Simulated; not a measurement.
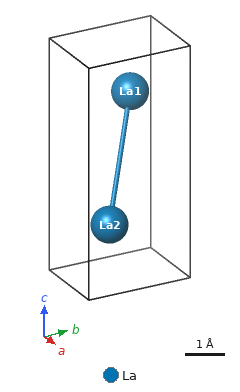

This is the input geometry for a relaxation of solid La (built on the hcp type). A ball-and-stick model of the cell of the calculation, seen slightly off an axis.

Case: volume 37.671 Å^3/atom.

These are results of an electronic-structure code, DFT HSE06, scalar-relativistic, plane waves, PAW, not measurements.

Input
```yaml
crystal:
  lattice:
    - [3.7624907361, 0.0, 0.0]
    - [-1.8812453681, 3.258412559, 0.0]
    - [0.0, 0.0, 6.1454015356]
  atoms:
    - { symbol: La, position: [0.3333333333, 0.6666666667, 0.75] }
    - { symbol: La, position: [0.6666666667, 0.3333333333, 0.25] }
basis:
  ecutwfc: 420
  ecutrho_ratio: 4
kpoints:
  mp_grid: { grid: [6, 6, 4] }
hamiltonian:
  xc: hse06
scf:
  occupations: { method: gaussian, width: 0.05 }
output:
  forces: true
  stress: true
  eigenvalues: true
relax:
  f_tol: 0.01
  max_steps: 40
  cell: { stress_tol: 0.1, fix: [volume] }
```

**What does the optimiser find from here?**

No atom moves by more than 0.005 Å relative to the cell. The drawn cell changes at constant volume: a = b 3.762 → 3.773 Å (+0.3 %), c 6.145 → 6.113 Å (−0.5 %). Some distances before and after: La1–La1 3.762 → 3.773 Å, La1–La2 3.763 → 3.753 Å. The space group stays P6_3/mmc (No. 194). After 1 accepted move (2 points after the start) the energy has fallen by 0.5 meV per atom. All forces vanish by symmetry, so only the cell relaxes. The pressure goes from 1.11 to 1.12 GPa. At 1 point the geometry stayed and the basis and grid were re-selected for the new cell (energy shift of less than 0.05 meV per atom at most each time). The run took of the order of 2.9 core-minutes on a shared host.

The structure at the end:

```
CELL_PARAMETERS angstrom
3.77259 0.00000 0.00000
-1.88629 3.26716 0.00000
0.00000 0.00000 6.11255
ATOMIC_POSITIONS crystal
La 0.33333 0.66667 0.75000
La 0.66667 0.33333 0.25000
```
